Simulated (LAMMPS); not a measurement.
# From melt to solid: amorphous Si₃Ge

72 atoms are held at 3500 K as a melt and then, over the shaded 160 ps, cooled to 300 K at 20 K/ps at fixed volume, with Tersoff's potential (1989) in LAMMPS; the cell has 3.07 g/cm³. The cell is annealed at 800 K afterwards. Dots are single snapshots, and so few atoms make the temperature jump about.

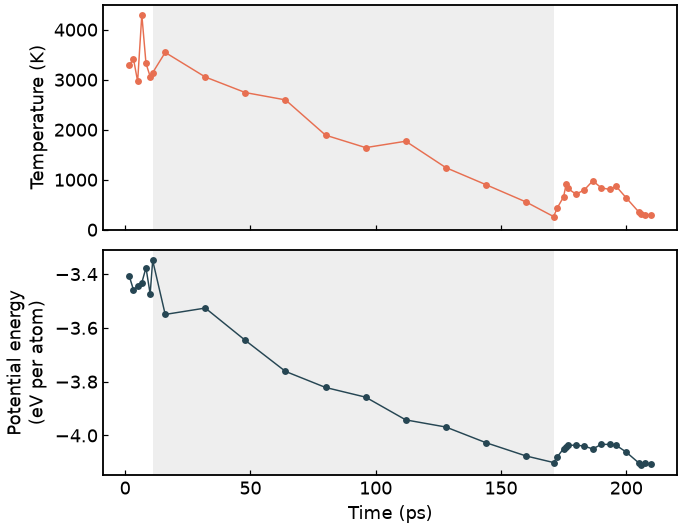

From the melt to the end the potential energy falls by 0.69 eV per atom. Atoms that swing about fixed places lose 3/2 k_B of it for each kelvin, 0.39 eV from the mean 3357 K of the melt to 314 K; the other 0.30 eV goes with the change of structure, and with the wider swings of a melt. 20 K/ps is 2 × 10¹³ K/s, far faster than bulk samples can be quenched.

Unless a measurement is named, the values are calculated.

Run time: 24 s on 1 thread of Arm Neoverse V2, shared host (LAMMPS, preparing the cell, Si3Ge, 72 atoms).
